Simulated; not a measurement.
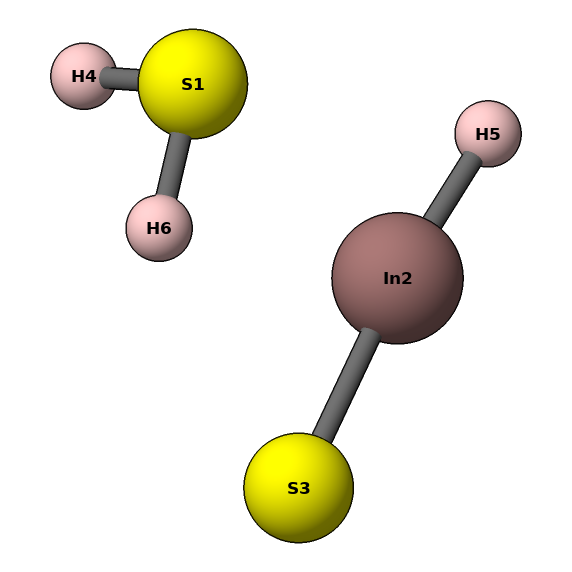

The questions are on Mulliken charges. The geometry was computed by an optimisation with PBE0-D4/def2-TZVP. No frequency run is at hand to confirm it as a minimum. Method: RKS PBE0-D4/def2-TZVP, core potentials on In.

Give the Mulliken charges atom by atom.

```
atom  value (e)
  S1      −0.30
 In2       0.41
  S3      −0.52
  H4       0.20
  H5      −0.03
  H6       0.23
```

Mulliken values depend strongly on the basis set and can even reverse the polarity of a bond.

Cost: the PBE0-D4/def2-TZVP run behind this (6 atoms in its input) took 22 s of wall time on 2 threads of AMD EPYC 7B13. The host was shared, and the program was a development build.
